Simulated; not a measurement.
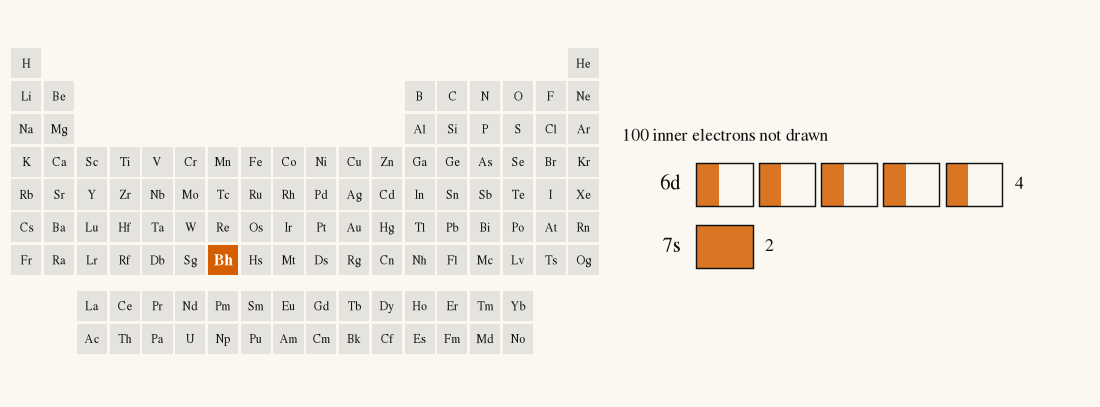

Fig. 1: Left, the place of bohrium in the periodic table; right, the outer shells as the input fills them: a box for each of the 2l + 1 orbitals, shaded by the share of the shell that is filled, with the electron count at the right.

## Run report: Bh⁺, atomic calculation

The Bh⁺ ion in the configuration [Rn] 5f14 6d4 7s2 (6d3/2: 4). Computed at this level: Dirac Kohn-Sham, PBEsol, spin-unpolarised, spherical densities, finite nucleus (the in-house radial solver).

## The input
```
Z 107
configuration [Rn] 5f14 6d4 7s2
relativity Dirac
functional pbe_sol,pbe_sol
spin unpolarised
j_filling energy
nucleus finite rms 5.9733 fm
c 137.035999084
mixing 1
max_iterations 53
```

Energies in input and log are in hartree, lengths in bohr (the nuclear radius in fm).

Launched within a batch (the task file carries these settings):
```bash
python <driver script> task.json out
```

## The program's output
```
1s1/2   1   2.0000       -6218.12021401
2s1/2   1   2.0000       -1235.93996433
2p1/2   1   2.0000       -1201.49784232
2p3/2   1   4.0000        -893.31623002
3s1/2   1   2.0000        -326.78730996
3p1/2   1   2.0000        -310.20696096
3p3/2   1   4.0000        -236.48747104
3d3/2   1   4.0000        -210.44450360
3d5/2   1   6.0000        -197.13267935
4s1/2   1   2.0000         -90.84303570
4p1/2   1   2.0000         -82.87414748
4p3/2   1   4.0000         -62.26448253
4d3/2   1   4.0000         -49.78478634
4d5/2   1   6.0000         -46.29936869
4f5/2   1   6.0000         -29.87039193
4f7/2   1   8.0000         -28.86556337
5s1/2   1   2.0000         -22.48976486
5p1/2   1   2.0000         -19.03196276
5p3/2   1   4.0000         -13.35514482
5d3/2   1   4.0000          -8.30764642
5d5/2   1   6.0000          -7.48559171
5f5/2   1   6.0000          -1.70552883
5f7/2   1   8.0000          -1.55538798
6s1/2   1   2.0000          -3.86979450
6p1/2   1   2.0000          -2.72799625
6p3/2   1   4.0000          -1.70962157
6d3/2   1   4.0000          -0.50119048
6d5/2   1   0.0000          -0.43460831
7s1/2   1   2.0000          -0.53958156
Etot -41782.992897399134
Ekin 56840.18482035758
Encl -113102.65249285246
Eh 15110.322351852868
Exc -630.8475767571219
err 4.2542743722934135e-09
it 13
```

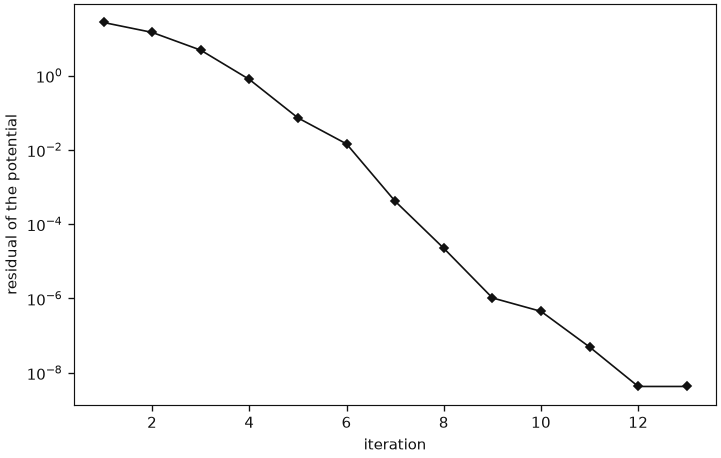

Fig. 2: Convergence: residual of the potential against the iteration. The residual falls almost steadily, with no more than small rises or pauses. It goes from 27 to 4.2×10⁻⁹ in 13 steps.

## What the run reported

```tsv
quantity	value
outcome	converged
total energy	−41782.9929 hartree
kinetic energy	56840.1848 hartree
electron–nucleus energy	−113102.6525 hartree
Hartree energy	15110.3224 hartree
exchange–correlation energy	−630.847577 hartree
radius at density 0.001 e/bohr³	4.36 bohr
SCF iterations	13
hardware	1 thread of Arm Neoverse V1, 23 GiB of memory available, shared host
```

## What is odd here

A numerical setting was moved from its usual value: mixing factor beta = 1. The program ran to the end, and its total energy equals that of the same run with the usual input (−41782.99290 hartree) within 10⁻⁵ hartree, so the oddity leaves no trace in it.

Time and hardware: of two timed runs behind this, the shorter took 0.2 s of wall time and the longer 3.5 s, on one thread of Arm Neoverse V1. The machines were shared with other jobs.
